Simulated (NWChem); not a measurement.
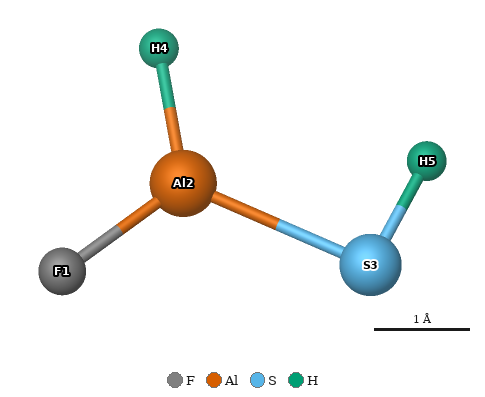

*The structure (ball-and-stick view, seen at a tilt; atoms are numbered from 1 in the order of the input). Sticks mark near contacts.*

## Run report: AlH$_{2}$SF, polarizability calculation

AlH$_{2}$SF, computed with CAM-PBE0/x2c-SVPall-2c, RKS, DKH3 (NWChem 7.3.0).

The geometry comes from this level: PBE0-D4/def2-TZVP.

### Input
```
start alfh2s
title "AlFH2S"
memory stack 880 mb heap 220 mb global 1100 mb
charge 0

geometry units angstroms noautosym nocenter noautoz
  F     -1.203500    -1.535800     0.877500
  Al    -0.513900    -0.309100     0.024800
  S      1.536100     0.182600     0.533500
  H     -1.341100     0.430400    -1.085200
  H      1.572300     1.158200    -0.392100
end

basis spherical
  * library x2c-SVPall-2c
end

relativistic
  douglas-kroll dk3
end

dft
  xc xcampbe96 1.0 cpbe96 1.0 hfexch 1.0
  cam 0.30 cam_alpha 0.25 cam_beta 0.75
  grid fine
  direct
  mulliken
  print low
end

property
  response 1 0.0428
end

task dft property
```

Launched with:
```bash
nwchem alfh2s.nw > alfh2s.out
```

### The program's output
```
Northwest Computational Chemistry Package (NWChem) 7.3.0
             --------------------------------------------------------

           Job information
           ---------------

    nwchem branch   = 7.3.0
    use scalapack   = T
    input           = alfh2s.nw
    prefix          = alfh2s.
    data base       = ./alfh2s.db
    status          = startup
    nproc           =        1

           Memory information
           ------------------

    heap     =     28835838 doubles =      220.0 Mbytes
    stack    =    115343355 doubles =      880.0 Mbytes
    global   =    144179200 doubles =     1100.0 Mbytes (distinct from heap & stack)
    total    =    288358393 doubles =     2200.0 Mbytes
    verify   = yes
    hardfail = no

           Directory information
           ---------------------

  0 permanent = .
  0 scratch   = .

                                NWChem Input Module
                                -------------------

                                      AlFH2S
                                      ------

 Scaling coordinates for geometry "geometry" by  1.889725989
 (inverse scale =  0.529177249)

                             Geometry "geometry" -> ""
                             -------------------------

 Output coordinates in angstroms (scale by  1.889725989 to convert to a.u.)

  No.       Tag          Charge          X              Y              Z
 ---- ---------------- ---------- -------------- -------------- --------------
    1 F                    9.0000    -1.20350000    -1.53580000     0.87750000
    2 Al                  13.0000    -0.51390000    -0.30910000     0.02480000
    3 S                   16.0000     1.53610000     0.18260000     0.53350000
    4 H                    1.0000    -1.34110000     0.43040000    -1.08520000
    5 H                    1.0000     1.57230000     1.15820000    -0.39210000

      Atomic Mass
      -----------

      F                 18.998400
      Al                26.981540
      S                 31.972070
      H                  1.007825

 Effective nuclear repulsion energy (a.u.)     130.7631714852

            Nuclear Dipole moment (a.u.)
            ----------------------------
        X                 Y               Z
 ---------------- ---------------- ----------------
    13.7885746483   -25.1906143456    28.8723674891

            XYZ format geometry
            -------------------
     5
 geometry
 F                    -1.20350000    -1.53580000     0.87750000
 Al                   -0.51390000    -0.30910000     0.02480000
 S                     1.53610000     0.18260000     0.53350000
 H                    -1.34110000     0.43040000    -1.08520000
 H                     1.57230000     1.15820000    -0.39210000

 ==============================================================================
                                internuclear distances
 ------------------------------------------------------------------------------
       center one      |      center two      | atomic units |  angstroms
 ------------------------------------------------------------------------------
    2 Al               |   1 F                |     3.10941  |     1.64543
    3 S                |   2 Al               |     4.09816  |     2.16865
    4 H                |   2 Al               |     2.96586  |     1.56946
    5 H                |   3 S                |     2.54225  |     1.34530
 ------------------------------------------------------------------------------
                         number of included internuclear distances:          4
 ==============================================================================

 ==============================================================================
                                 internuclear angles
 ------------------------------------------------------------------------------
        center 1       |       center 2       |       center 3       |  degrees
 ------------------------------------------------------------------------------
    1 F                |   2 Al               |   3 S                |   116.34
    1 F                |   2 Al               |   4 H                |   119.79
    3 S                |   2 Al               |   4 H                |   123.87
    2 Al               |   3 S                |   5 H                |    91.63
 ------------------------------------------------------------------------------
                            number of included internuclear angles:          4
 ==============================================================================

 Summary of "ao basis" -> "" (spherical)
 ------------------------------------------------------------------------------
       Tag                 Description            Shells   Functions and Types
 ---------------- ------------------------------  ------  ---------------------
 *                       x2c-SVPall-2c                on all atoms

Douglas-Kroll integrals are switched on !

Integrals for the no-pair equation with
Douglas-Kroll Hamiltonian correct to third order in the external potential
will be computed (3rd-order Douglas-Kroll).

  pbe96 is a nonlocal functional; adding pw91lda local functional.
                              NWChem Property Module
                              ----------------------

                                      AlFH2S

                                 NWChem DFT Module
                                 -----------------

                                      AlFH2S

                      Basis "ao basis" -> "ao basis" (spherical)
                      -----
  [basis functions not shown]

 Summary of "ao basis" -> "ao basis" (spherical)
 ------------------------------------------------------------------------------
       Tag                 Description            Shells   Functions and Types
 ---------------- ------------------------------  ------  ---------------------
 F                       x2c-SVPall-2c               6       14   3s2p1d
 Al                      x2c-SVPall-2c               9       21   4s4p1d
 S                       x2c-SVPall-2c               9       21   4s4p1d
 H                       x2c-SVPall-2c               3        5   2s1p

  int_init: cando_txs set to always be  F
  Caching 1-el integrals
   Time after variat. SCF:      3.6

     ---------------------------------------------
      Total Density - Mulliken Population Analysis
     ---------------------------------------------

    Atom       Charge   Shell Charges
 -----------   ------   -------------------------------------------------------
    1 F    9     9.68   1.99  1.15  0.79  3.58  2.17  0.00
    2 Al  13    11.84   2.00  1.99  0.79  0.17  5.92  0.01  0.52  0.28  0.16
    3 S   16    16.55   2.00  1.99  1.19  0.65  5.92  0.02  1.82  2.93  0.02
    4 H    1     1.16   0.67  0.48  0.01
    5 H    1     0.78   0.57  0.18  0.03
   Time prior to 1st pass:      3.6

           Memory utilization after 1st SCF pass:
           Heap Space remaining (MW):        0.00                  88
          Stack Space remaining (MW):      115.34           115342852

   convergence    iter        energy       DeltaE   RMS-Dens  Diis-err    time
 ---------------- ----- ----------------- --------- --------- ---------  ------
 d= 0,ls=0.0,diis     1   -742.3066969616 -8.73D+02  1.36D-02  7.04D-01     6.4
 d= 0,ls=0.0,diis     2   -742.3332245023 -2.65D-02  5.66D-03  6.31D-01     9.0
 d= 0,ls=0.0,diis     3   -742.3819669010 -4.87D-02  1.00D-03  6.68D-03    11.5
 d= 0,ls=0.0,diis     4   -742.3826983020 -7.31D-04  2.98D-04  5.74D-04    14.1
 d= 0,ls=0.0,diis     5   -742.3827763422 -7.80D-05  9.70D-05  2.23D-05    16.8
  Resetting Diis
 d= 0,ls=0.0,diis     6   -742.3827818639 -5.52D-06  3.42D-05  1.63D-06    19.6
 d= 0,ls=0.0,diis     7   -742.3827824188 -5.55D-07  5.77D-06  5.37D-08    22.2

         Total DFT energy =     -742.382782418781
      One electron energy =    -1290.793057735742
           Coulomb energy =      472.777622787289
    Exchange-Corr. energy =      -55.130518955485
 Nuclear repulsion energy =      130.763171485156

 Numeric. integr. density =       40.000000304058

     Total iterative time =     18.7s

     ---------------------------------------------
      Total Density - Mulliken Population Analysis
     ---------------------------------------------

    Atom       Charge   Shell Charges
 -----------   ------   -------------------------------------------------------
    1 F    9     9.40   1.99  1.11  0.82  3.34  2.14  0.00
    2 Al  13    12.21   2.00  1.98  0.82  0.06  5.86  0.05  0.82  0.34  0.27
    3 S   16    16.34   2.00  1.98  1.19  0.67  5.88  0.06  1.78  2.74  0.04
    4 H    1     1.17   0.68  0.48  0.01
    5 H    1     0.88   0.68  0.17  0.03

     -------------------------------------------
      Total Density - Lowdin Population Analysis
     -------------------------------------------

    Atom       Charge   Shell Charges
 -----------   ------   -------------------------------------------------------
    1 F    9     9.22   1.98  1.00  0.77  3.21  2.26  0.00
    2 Al  13    12.62   2.00  1.94  0.59  0.28  4.12  1.66  0.97  0.63  0.46
    3 S   16    16.03   2.00  1.95  0.95  0.69  3.64  2.15  1.90  2.70  0.05
    4 H    1     1.13   0.61  0.51  0.01
    5 H    1     0.99   0.60  0.31  0.08
 *** CALLING NEW AORESP DRIVER FOR CLOSED AND OPEN SHELLS ***
 Entering AOResponse driver routine

          ****************
          *** RESPONSE ***
          ****************

          -----------------------------------------------
          Solving response equations for perturbing field
          -----------------------------------------------

 number of frequencies:     1
 frequency in a.u.:  0.4280000E-01
 Perturbing field: electric
 Using El. Dipole Length Gauge

 Setting up CPKS with frequency omega =      0.04280000 a.u.

  int_init: cando_txs set to always be  F

                            NWChem Dynamic CPHF Module
                            --------------------------

  int_init: cando_txs set to always be  F
    scftype = RHF
    nclosed =   20
      nopen =    0
  variables =     1840
  num. vecs =        3
  tolerance =   1.0D-04
  max. iter =   50

 SCF residual:    1.6488313402646476E-004

Iterative solution of linear equations
  No. of variables     1840
  No. of equations        3
  Maximum subspace       30
       Convergence  1.0D-04
        Start time     26.2

 ga_lkain filestub:cphf_sol
 ga_lkain filesoln:./alfh2s.cphf_sol

   iter   nsub   residual    time
   ----  ------  --------  ---------
     1      3    1.44D+00      31.5
     2      6    9.47D-01      36.9
     3      9    5.52D-01      42.2
     4     12    7.27D-02      47.6
     5     15    9.48D-03      52.9
     6     18    5.47D-03      58.1
     7     21    2.20D-03      63.4
     8     24    5.42D-04      68.6
     9     27    1.28D-04      73.9
    10     30    1.73D-05      81.8
  int_init: cando_txs set to always be  F

 Electric Dipole Response Matrix (nonzero elements):

              1        2        3
    1   43.1727   3.7339   4.7009
    2    3.7339  30.7021  -2.8892
    3    4.7009  -2.8892  30.8985

 ------------------------------------------
 average:        34.92444 + I       0.00000

 DFT Linear Response polarizability / au
 Frequency  =       0.0428000 / au
 Wavelength =    1064.5643224 / nm
              X              Y              Z
 -----------------------------------------------
 X      43.1727049      3.7338549      4.7008537
 Y       3.7338555     30.7021112     -2.8891694
 Z       4.7008531     -2.8891698     30.8985068
 -----------------------------------------------
 Eigenvalues =      45.2667782     25.8546726     33.6518721
 Isotropic   =      34.9244410
 Anisotropic =      16.9194001
 -----------------------------------------------

 Magnetic Dipole Response Matrix (nonzero elements):
 Optical rotation tensor Beta

              1        2        3
    1   -1.7515   4.9774   3.0064
    2   -3.0230   2.8760   9.4752
    3    1.2881  -7.6153  -1.1174

 ------------------------------------------
 average:         0.00237 + I       0.00000

 Principal components and PAS (Real part)
                 12.84043
                 -8.92132
                 -3.91200
 ------------------------
 average:         0.00237

              1        2        3
    1    0.3677   0.1448   0.9186
    2    0.7307  -0.6560  -0.1891
    3    0.5752   0.7407  -0.3471
 Exiting AOResponse driver routine

 Task  times  cpu:       81.9s     wall:       81.9s
 Total times  cpu:       81.9s     wall:       81.9s
```

### Results in brief

```csv
quantity,value
outcome,converged
total energy,−742.382782 hartree
hardware,"1 thread of Intel Xeon (Sapphire Rapids), 16 GiB of memory available, shared host"
wall time,83 s
peak memory,0.21 GiB
```
